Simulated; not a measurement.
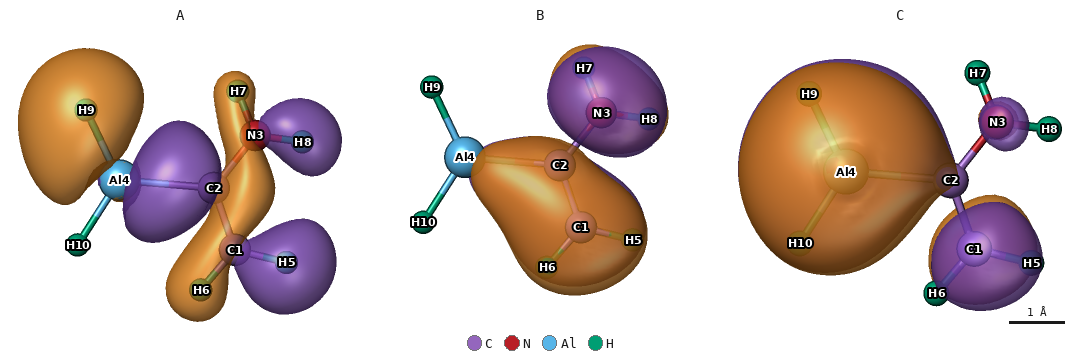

*C₂H₆AlN (SMILES C=[C](N)[AlH2]). Three frontier orbitals at ±0.06 Å⁻³ᐟ² (orange and purple are the two phases), in no order.*

Geometry: PBE0-D4/def2-TZVP.

Theory: RKS PBE0-D4/def2-TZVPP.

The calculation's input:

```
crystal:
  periodic: [false, false, false]
  atoms:
    - {symbol: C, position_ang: [-1.255569, -0.183631, -0.625165]}
    - {symbol: C, position_ang: [-0.023185, -0.247101, -0.083136]}
    - {symbol: N, position_ang: [0.793577, -1.352853, -0.200996]}
    - {symbol: Al, position_ang: [0.467856, 1.337820, 0.934597]}
    - {symbol: H, position_ang: [-1.676572, -0.984283, -1.233288]}
    - {symbol: H, position_ang: [-1.887719, 0.680107, -0.459680]}
    - {symbol: H, position_ang: [1.779304, -1.225303, -0.057077]}
    - {symbol: H, position_ang: [0.571661, -2.029387, -0.915908]}
    - {symbol: H, position_ang: [1.933183, 1.476779, 1.540572]}
    - {symbol: H, position_ang: [-0.619235, 2.476651, 1.102979]}
basis:
  gaussian: {orbitals: def2-TZVPP}
hamiltonian: {xc: pbe0, dispersion: d4}
output: {orbitals: {seedname: orbitals}}
```

Run with:

```sh
dft run in.yaml --threads 2 --pin off --events-out ev --progress --plain --max-ram 4352MiB
```

Question: Which picture is the HOMO−1, the HOMO and the LUMO?

Answer: A is the HOMO−1 (−8.05 eV). It lies mainly on C2 (about 30 %), Al4 (about 25 %), H9 (about 20 %) and C1 (about 10 %). B is the HOMO (−6.11 eV). Its weight (Hirshfeld) is mainly on C1 (about 35 %), N3 (about 30 %) and C2 (about 15 %). C is the LUMO (−1.48 eV). Its weight (Hirshfeld) is mainly on Al4 (about 70 %), C1 (about 10 %) and C2 (about 5 %).

Question: What is the HOMO–LUMO gap?

Answer: 4.63 eV between the orbital energies.

Cost: the PBE0-D4/def2-TZVPP single point behind this (10 atoms in its input) took 3.4 s (wall time) on 2 threads of Arm Neoverse V1. The host was shared, so the time is rough. The program was a development build.
